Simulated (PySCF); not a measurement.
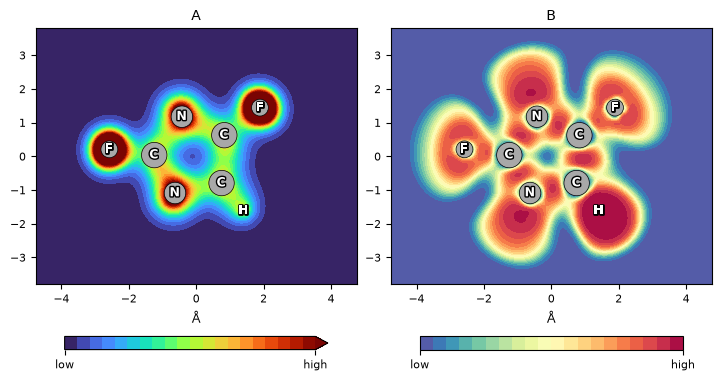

C3HF2N2 (SMILES Fc1cnc(F)[n-]1) (charge −1): 2 fields on the molecular plane, with unlabelled colour scales. Grey discs cover the atomic cores.

Geometry: GFN2-xTB, MD frame at 250 fs, 600 K.

Computed with PBE0/def2-SVPD, SCF density, gas phase (PySCF 2.14.0).

Q: Which field does each panel show? The fields are: electron density and electron localisation function.

A: Panel A: electron density. Panel B: electron localisation function. From the grid: C–N (1.29 Å): ρ at the midpoint is about 2.8 e/Å³; the ELF peaks at about 0.90 between the atoms; localised, covalent bonding. C–F (1.34 Å): ρ is about 2.3 e/Å³ halfway; the ELF peaks at about 0.85 between the atoms; a polar covalent bond.

The TDDFT PBE0/def2-SVPD run behind this (8 atoms in its input) took 13 s of wall time on one thread of Arm Neoverse V1, with a peak memory of 0.66 GiB. The host was shared, so the time is rough.
